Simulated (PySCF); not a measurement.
# C₇H₅O₂−: a tour of settings, part 2 of 2

PySCF 2.14.0. Atoms count from 0.

## Step 4: TDDFT and polarisability: LDA/def2-SVPD

What the job is given:

```
{"job": {"kind": "uv", "xc": "LDA", "basis": "def2-SVPD", "nstates": 25, "ntriplets": 0, "tda": false, "grid": 0, "scf": {"max_cycle": 91}}, "charge": -1, "multiplicity": 1}
O      2.500026    -1.873097     0.732377
C      2.099827    -1.177345    -0.213383
O      2.520144    -1.101779    -1.376942
C      0.896465    -0.276817     0.117134
C      0.143268    -0.023117     1.189269
C     -0.778946     0.946398     0.476324
C     -1.901918     0.285999    -0.283466
C     -1.154972     0.039064    -1.360479
C      0.084352     0.659997    -0.784067
H      0.120288    -0.381812     2.202358
H     -0.930171     1.938260     0.897635
H     -2.906393     0.033043     0.015287
H     -1.315728    -0.480416    -2.288739
H      0.623080     1.411147    -1.350451
```

Method: TDDFT LDA/def2-SVPD, vertical, gas phase, core orbitals frozen in the response.

Standard output:

```text
final grid: 12880 points
cycle   1  E = -415.9441603677  dE =  1.483e+00  |g| = 1.165e+00  |ddm| = 7.948e+00
cycle   2  E = -406.4928494237  dE =  9.451e+00  |g| = 4.030e+00  |ddm| = 2.457e+02
cycle   3  E = -414.4290904894  dE = -7.936e+00  |g| = 2.246e+00  |ddm| = 2.458e+02
cycle   4  E = -416.1693147032  dE = -1.740e+00  |g| = 4.696e-01  |ddm| = 3.414e+00
cycle   5  E = -416.1857803136  dE = -1.647e-02  |g| = 4.771e-01  |ddm| = 1.922e+00
cycle   6  E = -416.2386239463  dE = -5.284e-02  |g| = 2.013e-01  |ddm| = 1.273e+00
cycle   7  E = -416.2448035097  dE = -6.180e-03  |g| = 1.462e-01  |ddm| = 6.713e-01
cycle   8  E = -416.2495515323  dE = -4.748e-03  |g| = 4.257e-02  |ddm| = 3.678e-01
cycle   9  E = -416.2497879752  dE = -2.364e-04  |g| = 2.673e-02  |ddm| = 1.325e-01
cycle  10  E = -416.2499251291  dE = -1.372e-04  |g| = 7.786e-03  |ddm| = 7.674e-02
cycle  11  E = -416.2499398666  dE = -1.474e-05  |g| = 1.672e-03  |ddm| = 2.466e-02
cycle  12  E = -416.2499405562  dE = -6.896e-07  |g| = 3.333e-04  |ddm| = 5.071e-03
cycle  13  E = -416.2499405661  dE = -9.935e-09  |g| = 2.521e-04  |ddm| = 1.746e-03
cycle  14  E = -416.2499405816  dE = -1.545e-08  |g| = 1.033e-04  |ddm| = 8.508e-04
cycle  15  E = -416.2499405840  dE = -2.462e-09  |g| = 1.721e-05  |ddm| = 2.675e-04
cycle  16  E = -416.2499405840  dE =  5.036e-11  |g| = 2.270e-05  |ddm| = 7.555e-05
converged SCF energy = -416.2499405840

Static polarisability (au): isotropic 96.612, principal 71.890 99.386 118.560

Singlet excitations
state   eV       nm        f      main configurations
  1   2.3196    534.5   0.00090   H->L 0.99
  2   2.6367    470.2   0.01275   H-1->L 0.99
  3   3.1608    392.3   0.00187   H-2->L 0.97
  4   3.4238    362.1   0.00161   H->L+1 0.99
  5   3.7356    331.9   0.00218   H->L+2 0.69, H-1->L+1 0.30
  6   3.7459    331.0   0.00446   H-1->L+1 0.68, H->L+2 0.31
  7   3.9899    310.7   0.00155   H-1->L+2 0.99
  8   4.2363    292.7   0.00230   H->L+3 0.99
  9   4.3747    283.4   0.00446   H-3->L 0.75, H->L+4 0.15
 10   4.3968    282.0   0.00498   H-2->L+1 0.69, H-2->L+2 0.11
 11   4.4318    279.8   0.01554   H->L+4 0.77, H-3->L 0.09
 12   4.4863    276.4   0.00373   H-1->L+3 0.97
 13   4.5358    273.3   0.00291   H-2->L+2 0.82, H-2->L+1 0.12
 14   4.6713    265.4   0.00574   H-1->L+4 0.96
 15   4.8609    255.1   0.01911   H->L+5 0.99
 16   5.0051    247.7   0.00113   H-2->L+3 1.00
 17   5.1177    242.3   0.00786   H-1->L+5 0.98
 18   5.1883    239.0   0.00293   H->L+6 0.85, H-2->L+4 0.15
 19   5.2233    237.4   0.01069   H-2->L+4 0.58, H-4->L 0.22, H->L+6 0.09
 20   5.2289    237.1   0.00011   H-4->L 0.48, H-2->L+4 0.22, H-3->L+1 0.12
 21   5.4419    227.8   0.00113   H-1->L+6 0.99
 22   5.5174    224.7   0.03547   H-3->L+2 0.86
 23   5.6233    220.5   0.00085   H-2->L+5 1.00
 24   5.8301    212.7   0.00071   H->L+7 0.82, H->L+8 0.12
 25   5.8770    211.0   0.03240   H->L+8 0.63, H-3->L+1 0.11
```

It took 44 s on 1 thread of Arm Neoverse N1, shared host; peak memory 0.79 GiB.

The run ended normally, but its values are not to be used for the molecule: grid level 0 is too coarse. Its HOMO lies at -0.38 eV, against -0.23 eV in step 3 (PW91/def2-SVPD), a different level, so the two don't compare directly.

## Step 5: NMR shieldings: PBE/pcSseg-1 in methanol

Settings changed since step 4:

```diff
@@ -1,2 +1,2 @@
-{"job": {"kind": "uv", "xc": "LDA", "basis": "def2-SVPD", "nstates": 25, "ntriplets": 0, "tda": false, "grid": 0, "scf": {"max_cycle": 91}}, "charge": -1, "multiplicity": 1}
+{"job": {"kind": "nmr", "xc": "PBE", "basis": "pcSseg-1", "solvent": "methanol", "pop": true}, "charge": -1, "multiplicity": 1}
 O      2.500026    -1.873097     0.732377
```

With the program's defaults for keys left out, this is: GIAO PBE/pcSseg-1 NMR shielding, non-relativistic, IEF-PCM methanol.

Standard output:

```text
coarse grid: 12880 points
cycle   1  E = -419.3212937648  dE =  1.477e+00  |g| = 1.218e+00  |ddm| = 3.753e+00
cycle   2  E = -417.7545246440  dE =  1.567e+00  |g| = 2.675e+00  |ddm| = 5.747e+00
cycle   3  E = -419.4976405548  dE = -1.743e+00  |g| = 6.487e-01  |ddm| = 5.239e+00
cycle   4  E = -419.6008689731  dE = -1.032e-01  |g| = 1.687e-01  |ddm| = 7.700e-01
cycle   5  E = -419.6034735958  dE = -2.605e-03  |g| = 1.173e-01  |ddm| = 2.195e-01
cycle   6  E = -419.6062275367  dE = -2.754e-03  |g| = 5.302e-02  |ddm| = 1.566e-01
cycle   7  E = -419.6069046405  dE = -6.771e-04  |g| = 1.595e-02  |ddm| = 5.492e-02
cycle   8  E = -419.6069614463  dE = -5.681e-05  |g| = 5.005e-03  |ddm| = 1.688e-02
cycle   9  E = -419.6069663467  dE = -4.900e-06  |g| = 2.455e-03  |ddm| = 5.744e-03
final grid: 127736 points
cycle  10  E = -419.7106520405  dE =  5.194e-06  |g| = 2.031e-02  |ddm| = 5.272e-02
cycle  11  E = -419.7103807316  dE =  2.713e-04  |g| = 4.184e-02  |ddm| = 6.166e-02
cycle  12  E = -419.7107343935  dE = -3.537e-04  |g| = 4.612e-03  |ddm| = 4.315e-02
cycle  13  E = -419.7107386969  dE = -4.303e-06  |g| = 1.317e-03  |ddm| = 4.701e-03
cycle  14  E = -419.7107390087  dE = -3.118e-07  |g| = 3.486e-04  |ddm| = 1.472e-03
cycle  15  E = -419.7107390301  dE = -2.145e-08  |g| = 1.358e-04  |ddm| = 4.019e-04
cycle  16  E = -419.7107390340  dE = -3.813e-09  |g| = 5.407e-05  |ddm| = 1.492e-04
cycle  17  E = -419.7107390347  dE = -7.042e-10  |g| = 1.356e-05  |ddm| = 5.368e-05
converged SCF energy = -419.7107390347

GIAO shielding tensors (ppm)
atom      isotropic    diamagn.    paramagn.     s11        s22        s33       span
  0 O       17.396     408.666    -391.270   -164.492    -33.807    250.487    414.979
  1 C       17.801     240.235    -222.434    -64.689     56.170     61.921    126.610
  2 O        9.416     409.150    -399.733   -177.677    -47.761    253.686    431.363
  3 C       12.850     261.093    -248.243    -80.156     -7.191    125.897    206.053
  4 C       38.770     248.467    -209.697    -57.299     22.040    151.569    208.869
  5 C      135.027     251.502    -116.475    102.379    141.635    161.066     58.686
  6 C       30.997     252.817    -221.820    -75.607     16.892    151.706    227.314
  7 C       29.957     251.947    -221.990    -77.761     13.115    154.517    232.277
  8 C      125.742     247.822    -122.079     99.911    135.866    141.451     41.540
  9 H       24.885      33.520      -8.636     23.508     25.086     26.059      2.552
 10 H       27.809      30.814      -3.005     25.761     26.455     31.210      5.449
 11 H       24.647      31.731      -7.084     23.250     24.754     25.936      2.686
 12 H       24.533      31.897      -7.363     22.575     25.220     25.805      3.230
 13 H       27.632      31.729      -4.097     26.010     27.160     29.727      3.717
```

Run time: 34 s. Hardware: 1 thread of Arm Neoverse N1, shared host; peak memory 0.81 GiB.

Key values: δ C3 170.7, C1 165.7, C7 153.6, C6 152.5, H12 7.08, H11 6.97 ppm.

## Step 6: Excited states and response: KT3/def2-SVPD in chloroform

Settings changed since step 5:

```diff
@@ -1,2 +1,2 @@
-{"job": {"kind": "nmr", "xc": "PBE", "basis": "pcSseg-1", "solvent": "methanol", "pop": true}, "charge": -1, "multiplicity": 1}
+{"job": {"kind": "uv", "xc": "KT3", "basis": "def2-SVPD", "solvent": "chloroform", "nstates": 6, "ntriplets": 0, "tda": false, "scf": {"aux": "def2-universal-jkfit"}}, "charge": -1, "multiplicity": 1}
 O      2.500026    -1.873097     0.732377
```

With the program's defaults for keys left out, this is: TDDFT KT3/def2-SVPD, vertical, IEF-PCM chloroform (non-equilibrium linear response), core orbitals frozen in the response.

Standard output:

```text
final grid: 127736 points
cycle   1  E = -426.0369724285  dE =  1.506e+00  |g| = 1.225e+00  |ddm| = 7.106e+00
cycle   2  E = -423.4191188068  dE =  2.618e+00  |g| = 3.099e+00  |ddm| = 5.288e+01
cycle   3  E = -426.2313673947  dE = -2.812e+00  |g| = 6.546e-01  |ddm| = 5.247e+01
cycle   4  E = -426.3470228271  dE = -1.157e-01  |g| = 2.228e-01  |ddm| = 2.061e+00
cycle   5  E = -426.3495198082  dE = -2.497e-03  |g| = 1.910e-01  |ddm| = 8.685e-01
cycle   6  E = -426.3588840518  dE = -9.364e-03  |g| = 4.876e-02  |ddm| = 4.824e-01
cycle   7  E = -426.3594795089  dE = -5.955e-04  |g| = 1.600e-02  |ddm| = 1.561e-01
cycle   8  E = -426.3595391398  dE = -5.963e-05  |g| = 5.519e-03  |ddm| = 4.168e-02
cycle   9  E = -426.3595457376  dE = -6.598e-06  |g| = 2.369e-03  |ddm| = 1.663e-02
cycle  10  E = -426.3595468046  dE = -1.067e-06  |g| = 1.023e-03  |ddm| = 6.140e-03
cycle  11  E = -426.3595470148  dE = -2.102e-07  |g| = 2.965e-04  |ddm| = 2.208e-03
cycle  12  E = -426.3595470331  dE = -1.834e-08  |g| = 1.369e-04  |ddm| = 1.000e-03
cycle  13  E = -426.3595470370  dE = -3.836e-09  |g| = 4.953e-05  |ddm| = 3.270e-04
cycle  14  E = -426.3595470374  dE = -4.263e-10  |g| = 1.878e-05  |ddm| = 1.255e-04
converged SCF energy = -426.3595470374

Static polarisability (au): isotropic 115.162, principal 85.412 121.172 138.901

Singlet excitations
state   eV       nm        f      main configurations
  1   3.4729    357.0   0.00206   H->L 0.98
  2   3.6968    335.4   0.01110   H-1->L 0.98
  3   4.3202    287.0   0.00523   H-2->L 0.90
  4   4.5260    273.9   0.00524   H->L+1 0.95
  5   4.6975    263.9   0.01634   H-3->L 0.82
  6   4.7446    261.3   0.00581   H-1->L+1 0.97
```

Wall time 52 s (1 thread of Arm Neoverse N1, shared host); peak memory 0.94 GiB.

This run: HOMO -4.11 eV, LUMO -0.68 eV; lowest singlet 3.47 eV.

## Step 7: Run by run: NMR shifts

Shifts (ppm) of some atoms, chosen among heavy atoms and hydrogens apart, with basis size and wall time:

```csv
run,C3,C1,C7,C6,C8,H11,H10,functions,time
WP04/pcSseg-1 in chloroform,173.5,169.9,155.0,151.6,56.8,6.53,3.41,178,44 s
PBE/pcSseg-1 in methanol,170.7,165.7,153.6,152.5,57.8,6.97,3.81,178,34 s
```

## Step 8: Comparing the runs: electronic excitations

Excitations and ground-state properties, with basis size and wall time:

```csv
run,lowest singlet (eV),brightest (eV),f,gap (eV),α (Å³),functions,time
PW91/def2-SVPD,2.35,5.16,0.023,2.32,14.25,226,96 s
KT3/def2-SVPD in chloroform,3.47,4.70,0.016,3.44,17.07,226,52 s
```

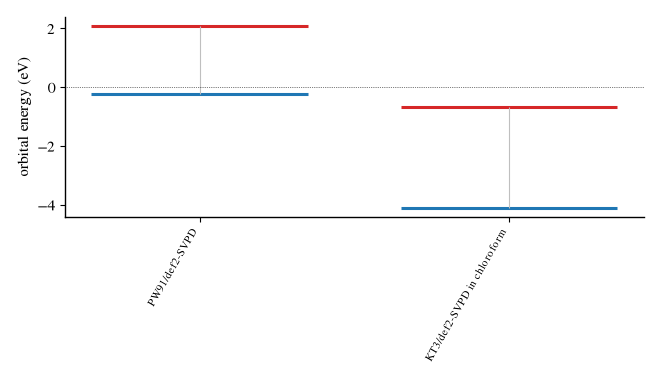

HOMO (blue) and LUMO (red) run by run.

## Step 9: Outcome

What follows sums up all 2 parts.

| quantity | value |
| --- | --- |
| ¹³C shifts against TMS (WP04/pcSseg-1, chloroform) | 173.5, 169.9, 155.0, 151.6, 144.7, 56.8, 48.4 ppm |
| ¹H shifts against TMS (WP04/pcSseg-1, chloroform) | 6.74, 6.53, 6.36, 3.75, 3.41 ppm |
| shieldings of O (WP04/pcSseg-1, chloroform, a mean where the table joins atoms) | O0 11.2 ppm |
| lowest singlet (PW91/def2-SVPD) | 2.35 eV (528 nm), f = 0.001 |
| brightest single state of those computed | state 21, 5.16 eV, f = 0.023 |
| lowest triplet | 2.28 eV |
| range of the shift of C1 | 165.7 to 169.9 ppm |
| range of the lowest singlet | 2.35 to 3.47 eV |
| property runs in this session | 5, of which 0 failed and 1 gave unsound results |

Single values in the summary come from the first sound run of each kind (WP04/pcSseg-1; PW91/def2-SVPD), which need not be the best level. At WP04/pcSseg-1: The largest span, 434 ppm, is at O0, O2, where the paramagnetic term is -398 ppm. The lowest singlet, at 2.35 eV, is HOMO→LUMO 0.99 and is dark; of the 25 states computed, the strongest absorption comes from state 21 at 5.16 eV. State 2 absorbs in the visible (465 nm). The lowest triplet lies 0.07 eV below the lowest singlet (triplets in Tamm-Dancoff, singlets in full TDDFT). The lowest singlet lies above −ε(HOMO); no detachment energy was computed, so the anion's states may not be bound. Among the atoms with a shift in every run: In ppm, C1 moves most: its shift spreads over 4.1 ppm, from 165.7 (PBE/pcSseg-1 in methanol) to 169.9 (WP04/pcSseg-1 in chloroform). Each shift counts from a reference computed in the same medium, and that reference moves with the solvent too, so shifts and shieldings show the solvent's effect differently. The lowest singlet runs from 2.35 eV (PW91/def2-SVPD) to 3.47 eV (KT3/def2-SVPD in chloroform), while the orbital gap spans 2.32 to 3.44 eV. The lowest state need not be the same one in every run. The runs solved for a few states only, so the brightest column depends on that window.
